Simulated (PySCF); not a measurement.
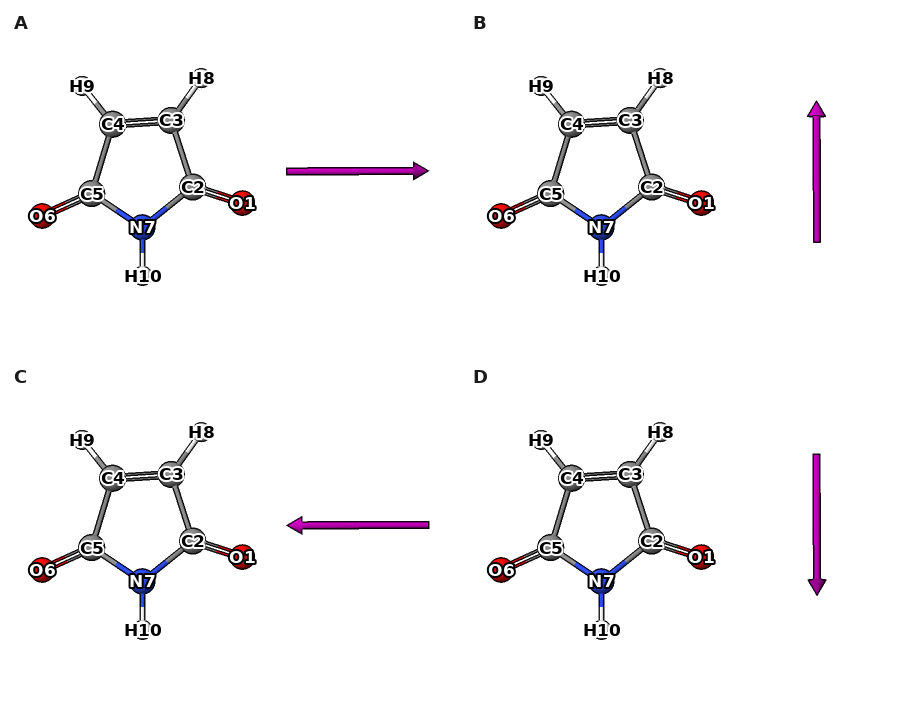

The same molecule four times, each with an arrow. The computed structure is the end point of a PBE0-D3(BJ)/def2-SVP optimisation. No frequency run is at hand to confirm it as a minimum. Properties computed with B3LYP/def2-SVPD in dimethylsulfoxide (IEF-PCM) (PySCF 2.14.0).

**Which arrow points along the dipole moment, from the negative to the positive end?**

B. The dipole moment is 2.06 D; it points from the side of H10 to the side of H8, H9 (the outermost atoms at the two ends).

The TDDFT B3LYP/def2-SVPD run behind this (10 atoms in its input) took 15 s of wall time on one thread (processor not recorded).
